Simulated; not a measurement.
## Electronic structure of O₆Sn₂ in real space

Input file:

```
crystal:
  periodic: [false, false, false]
  atoms:
    - {symbol: Sn, position_ang: [1.525190, 1.090724, -0.044135]}
    - {symbol: Sn, position_ang: [-0.339922, -0.649733, 1.786885]}
    - {symbol: O, position_ang: [-0.631041, -0.056465, -1.704839]}
    - {symbol: O, position_ang: [0.720122, -1.113068, -0.187104]}
    - {symbol: O, position_ang: [-0.241270, -1.331672, -1.225464]}
    - {symbol: O, position_ang: [1.321169, 0.507577, 1.871480]}
    - {symbol: O, position_ang: [-0.798916, 1.030679, 0.303856]}
    - {symbol: O, position_ang: [-1.555332, 0.521969, -0.800679]}
basis:
  gaussian: {orbitals: def2-TZVP, initial_orbitals: start.molden}
hamiltonian: {xc: pbe0, dispersion: d4}
scf: {omitted_lower_state_checks: [starts]}
output: {orbitals: {seedname: orbitals}}
```

Launched as:

```sh
dft run in.yaml --threads 4 --pin off --events-out ev --progress --plain --max-ram 8704MiB
```

Geometry: B3LYP-D4/def2-SVP; core potentials replace the inner electrons of Sn.

Theory: RKS PBE0-D4/def2-TZVP.

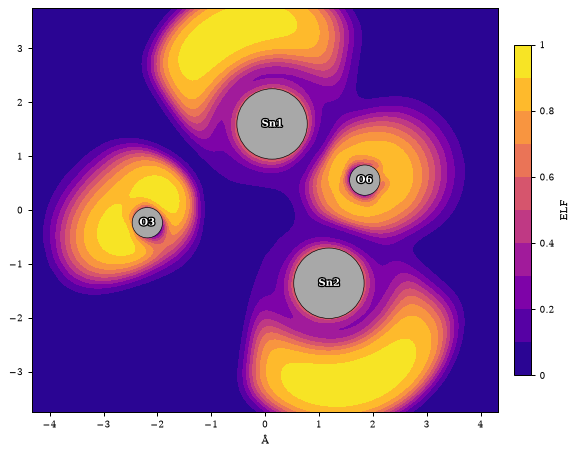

Figure 1. Electron localisation function on the plane of atoms Sn1, O6 and Sn2. Grey discs cover the atomic cores.

> Interpret the plot.

The section cuts through Sn and O sites.
Sn–O (2.01 Å): the ELF peaks at about 0.85 in the valence shell of O, 0.6 Å from its nucleus, and drops to about 0.15 between the two atoms.
The ELF also peaks beside O3 and O6, away from the bonds: lone-pair regions.

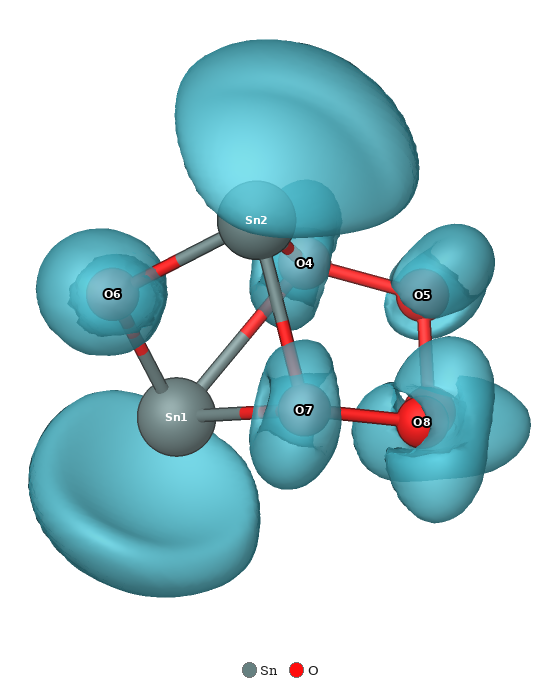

Figure 2. Isosurface of the ELF at 0.8 (cyan), seen at an oblique angle. Core shells and regions of very low density are left out.

> Identify the bonds, lone pairs and shells in this picture.

At this value the surface marks out three lobes on O, pointing away from the bonds (lone pairs), two lobes on Sn, pointing away from the bonds (lone pairs) and three regions wrapped around O (the valence shell of each). Profiles from the grid: O–O (1.42 Å): the ELF peaks at about 0.75 between the atoms.

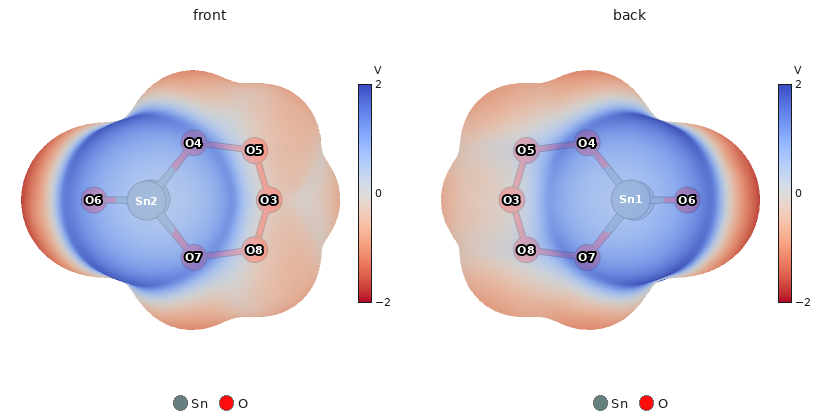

Figure 3. The molecular electrostatic potential painted on the density surface at 0.002 e/bohr³, seen from the front and from behind; the colour scale runs from red (negative) to blue (positive).

> Where is the surface potential most negative and most positive?

The most negative region (about −1.6 V) lies over O6, the most positive (about +1.9 V) over Sn1 and Sn2. O6 is a likely acceptor of a hydrogen bond.

Run time: the PBE0-D4/def2-TZVP single point behind this (8 atoms in its input) took 8.5 s (wall time) on 4 threads of Arm Neoverse V1. The host was shared, and the program was a development build.
